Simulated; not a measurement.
# Mg_Ga in GaN: formation energy and charge states

Mg on a Ga site (Mg_Ga) in GaN (F4̄3m), in a supercell of 54 atoms. The total energies were computed with HSE06, at geometries from r²SCAN. Formation energies are given with chemical potentials of the pure elements. For Ga that is the Ga-rich limit. Other conditions shift all charge states alike, by an amount that depends on the compounds of Mg too. The solid line is the lowest formation energy, dotted lines continue each charge state, and the slope is the charge.

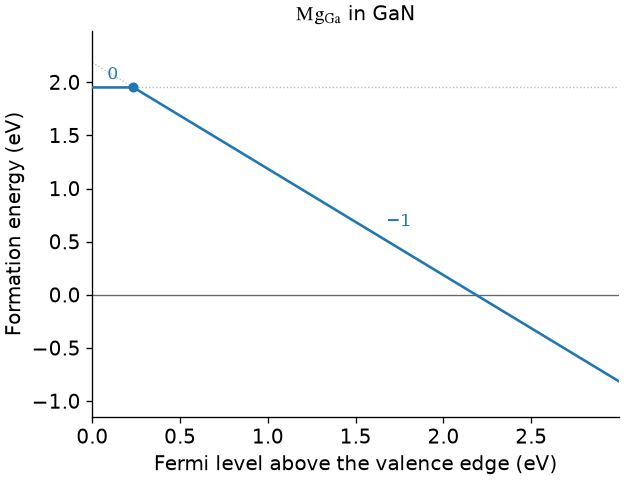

From the valence edge to the conduction edge the lowest charge state goes 0 → −1. The transition level is ε(0/−1) = 0.23 eV, counted from the valence edge. The formation energy is negative above about 2.2 eV; the crystal would take up the defect until the Fermi level leaves that range.

Charge states from +1 to −1 were run. In charge state +1 carriers would sit in a band of the host, so it is left out. The corrections for finite cell size reach 0.31 eV. The gap is 3.00 eV in HSE06. The chemical potential of Mg is that of the pure element; where a compound with the host's elements holds it more firmly, the true limit is lower, which raises all these energies alike and leaves the levels alone.

Wall times in the study that this comes from, which may hold more runs than are used here, on shared hosts:

| run | level | formula | atoms | charge | k-mesh | cutoff | hardware | wall time |
| --- | --- | --- | --- | --- | --- | --- | --- | --- |
| SCF | HSE06 | MgGa26N27 | 54 | -1 | 2×2×2 | 420 eV | 1 × NVIDIA GB200 (shared by up to 2 runs) with 32 threads of Arm Neoverse V2 | 13 s |
| SCF and fields at the nuclei | HSE06, spin-polarised | MgGa26N27 | 54 | 0 | 2×2×2 | 420 eV | 1 × NVIDIA GB200 (shared by up to 2 runs) with 32 threads of Arm Neoverse V2 | 54 s |
| SCF | HSE06 | MgGa26N27 | 54 | +1 | 2×2×2 | 420 eV | 1 × NVIDIA GB200 (shared by up to 2 runs) with 32 threads of Arm Neoverse V2 | 33 s |
| SCF and fields at the nuclei | HSE06, spin-polarised | MgGa26N27 | 54 | +1 | 2×2×2 | 420 eV | 1 × NVIDIA GB200 (shared by up to 2 runs) with 32 threads of Arm Neoverse V2 | 42 s |
| SCF | HSE06 | GaN | 54 | 0 | 2×2×2 | 420 eV | 1 × NVIDIA GB200 (shared by up to 2 runs) with 32 threads of Arm Neoverse V2 | 9.4 s |
| SCF | HSE06 | GaN | 2 | 0 | 8×8×8 | 420 eV | 1 × NVIDIA GB200 (shared by up to 2 runs) with 32 threads of Arm Neoverse V2 | 5.1 s |
| place-levels (post-processing) | HSE06 | MgGa26N27 | 54 | 0 | – | – | 32 threads of Arm Neoverse V2 | 0.26 s |

Each time is that of one step. Some steps read the files of earlier runs, which need not all be listed here.
